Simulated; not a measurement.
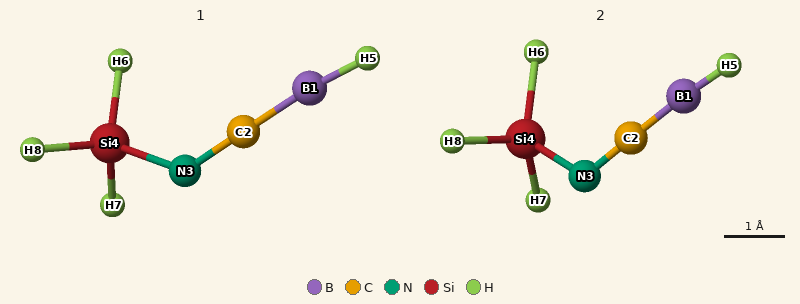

Two geometries of CH₄BNSi, drawn at one scale. One is the start of a relaxation, the other its converged end. Style: ball-and-stick. Shown at a tilt.

The calculation used an electronic-structure code, RKS PBE-D4/def2-SVP. Set-up: force threshold 0.03 eV/Å; at most 250 steps.

> Which of the two is the end point?

Structure 1 is the relaxed one. After 9 geometry steps the energy has fallen by 687.8 kJ/mol. The largest force component goes from 28 to 0.0084 eV/Å. H5 moves most after the best rigid fit: 0.78 Å. Largest moves by element: H 0.78 Å, B 0.52 Å, Si 0.32 Å, C 0.26 Å, N 0.10 Å. Near-neighbour distances that change, for instance: C2–Si4 2.207 → 2.747 Å, B1–C2 1.170 → 1.407 Å, B1–H5 0.972 → 1.190 Å, C2–N3 1.040 → 1.247 Å. Bond angles that change, for instance: C2–N3–Si4 112.9° → 128.8°, H7–Si4–H8 120.8° → 109.5°, N3–Si4–H6 123.0° → 113.9°. Cost: 17 s on 2 threads of Arm Neoverse V1, with other jobs on the host.
